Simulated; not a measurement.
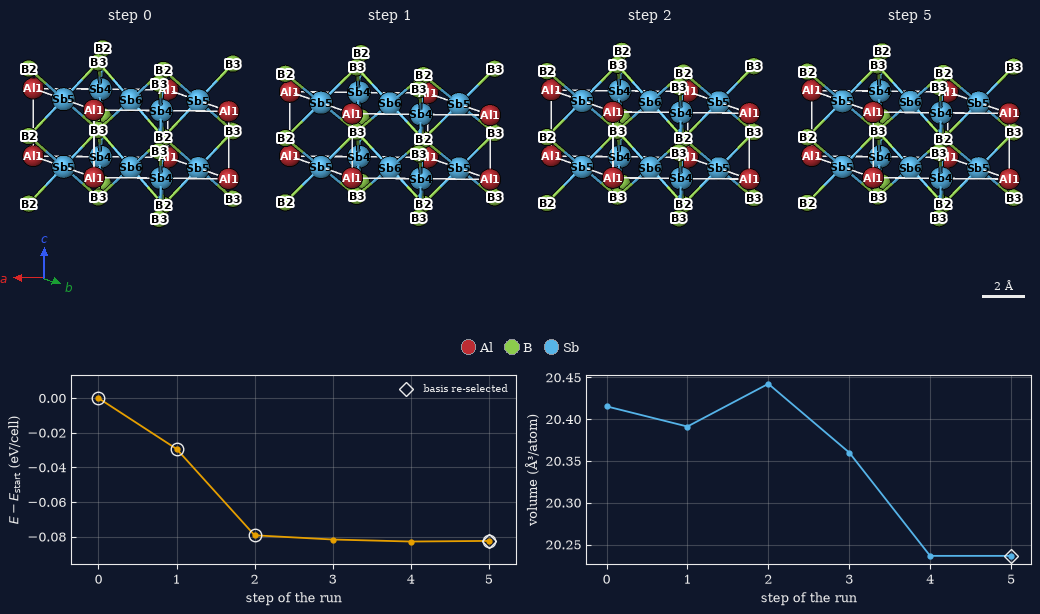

Frames of a relaxation of solid AlB2Sb3 (a generated structure, set up in P6/mmm) (coarse preliminary run), marked on the history of the run. A ball-and-stick model of the cell of the calculation, seen from a free direction.

The calculation used DFT PBE, scalar-relativistic, plane waves, PAW. Settings: plane-wave cutoff 420 eV; k-point mesh 3 × 3 × 6; occupations gaussian; smearing width 0.1 eV; no spin polarisation; cell and atoms relaxed; force threshold 0.04 eV/Å; at most 70 steps.

What happens along the run?

Answer. The energy falls by 82.4 meV per cell of the calculation in 4 accepted moves (5 points after the start). All forces vanish by symmetry, so only the cell relaxes. Pressure: −0.05 GPa at the start and 0.01 GPa at the end. The SCF was repeated once at an unchanged geometry on a basis and grid sized afresh for the cell, which shifted the energy by 0.4 meV per cell of the calculation at most. No atom moves by more than 0.005 Å relative to the cell. The drawn cell changes as follows: a = b 6.525 → 6.594 Å (+1.1 %), c 3.322 → 3.225 Å (−2.9 %); the volume changes by −0.9 %. Near-neighbour distances that change, for instance: B2–Sb4 2.511 → 2.495 Å. Bond angles that change, for instance: Sb4–B2–Sb4 82.8° → 80.5°, B2–Sb6–B2 82.8° → 80.5°, B2–Sb6–B3 97.2° → 99.5°. The space group stays P6/mmm (No. 191). Energy changes below include the shifts from bases selected anew. From step 0 to 1: volume −0.1 %, energy −29.3 meV per cell of the calculation. From step 1 to 2: volume +0.3 %, energy −49.8 meV per cell of the calculation. From step 2 to 5: volume −1.0 %, energy −3.2 meV per cell of the calculation.

| step | E − E(0), meV/atom | pressure, GPa | volume, Å³/atom | note |
| --- | --- | --- | --- | --- |
| 0 | 0.00 | -0.05 | 20.415 |  |
| 1 | -4.88 | 0.22 | 20.391 |  |
| 2 | -13.19 | -0.60 | 20.442 |  |
| 3 | -13.60 | -0.34 | 20.360 |  |
| 4 | -13.79 | 0.01 | 20.237 |  |
| 5 | -13.73 | 0.01 | 20.237 | same geometry, new basis |

Time and hardware: the PBE cell relaxation behind this (6 atoms in its input) needed 19 s of wall time on one thread of Arm Neoverse V2, with a peak memory of 0.38 GiB. The command was `dft run input.yaml --threads 1 --pin off --max-ram 2560MiB --backend cpu --events-out ev --progress --plain --runs-dir out`. The host was shared with other jobs. The program was a development build.
